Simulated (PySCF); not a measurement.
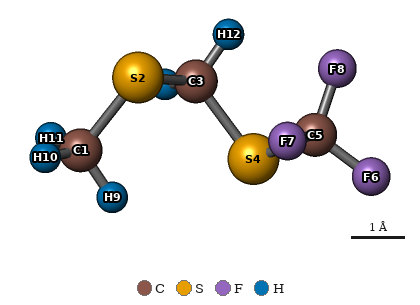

Figure 1. The structure as given in the input (ball-and-stick view, seen at a tilt; atoms are numbered from 1 in the order of the input).

# C$_{3}$H$_{5}$F$_{3}$S$_{2}$: excited-state calculation

The run: excited-state calculation of C$_{3}$H$_{5}$F$_{3}$S$_{2}$, SMILES CSCSC(F)(F)F. Method and program: TDA PBE0/SBKJC-VDZ, vertical, gas phase, core orbitals frozen in the response (PySCF 2.14.0).

Some settings of this run were made unusual or wrong on purpose. The geometry comes from this level: GFN2-xTB.

Input file:
```
{"job": {"kind": "uv", "xc": "PBE0", "basis": "SBKJC-VDZ", "nstates": 1, "ntriplets": 0, "tda": true, "scf": {"conv": 0.001, "max_cycle": 56}}, "charge": 0, "multiplicity": 1}
C      2.216391     0.646660    -0.288831
S      0.834949     0.749841     0.879938
C      0.057623    -0.839571     0.525097
S     -0.724249    -0.968581    -1.133632
C     -2.187110     0.081978    -0.839879
F     -3.063629    -0.092807    -1.822593
F     -1.887479     1.377542    -0.792175
F     -2.795137    -0.224596     0.307609
H      1.822497     0.474383    -1.286694
H      2.730654     1.600703    -0.249586
H      2.887534    -0.154792     0.007072
H     -0.701591    -1.021036     1.281179
H      0.805158    -1.629236     0.533520
```

The first line tells a small driver script what to run in PySCF; the rest is the geometry in Å.

Launched with:
```bash
OMP_NUM_THREADS=1 python <driver script> task.json out
```

The program's output:
```
final grid: 118792 points
cycle   1  E = -110.0536811630  dE = -2.539e+00  |g| = 3.564e+00  |ddm| = 8.179e+00
cycle   2  E = -102.6960913664  dE =  7.358e+00  |g| = 5.483e+00  |ddm| = 1.147e+01
cycle   3  E = -111.8834764896  dE = -9.187e+00  |g| = 1.341e+00  |ddm| = 1.034e+01
cycle   4  E = -112.5075521070  dE = -6.241e-01  |g| = 3.749e-01  |ddm| = 3.003e+00
cycle   5  E = -112.5373535633  dE = -2.980e-02  |g| = 1.237e-01  |ddm| = 5.893e-01
cycle   6  E = -112.5420196007  dE = -4.666e-03  |g| = 3.294e-02  |ddm| = 2.394e-01
cycle   7  E = -112.5422926360  dE = -2.730e-04  |g| = 1.262e-02  |ddm| = 6.016e-02
converged SCF energy = -112.5422926360

Static polarisability (au): isotropic 60.862, principal 48.643 60.016 73.928

Singlet excitations
state   eV       nm        f      main configurations
  1   5.5571    223.1   0.03650   H->L 0.94
```

What the run reported:

| quantity | value |
| --- | --- |
| outcome | converged |
| total energy | −112.542293 hartree |
| HOMO | −6.91 eV |
| LUMO | −0.15 eV |
| dipole moment | 3.36 D |
| mean polarisability | 60.86 a.u. |
| lowest excitation | 5.56 eV |
| hardware | 1 CPU thread, shared host |
| wall time | 7.3 s |
| peak memory | 0.53 GiB |

What went wrong:

Some settings of this run were drawn to be unusual or wrong. It converged; results that depend on the unusual settings are not reference values.

Hardware used: one thread of Arm Neoverse N1. The machine was shared with other jobs.
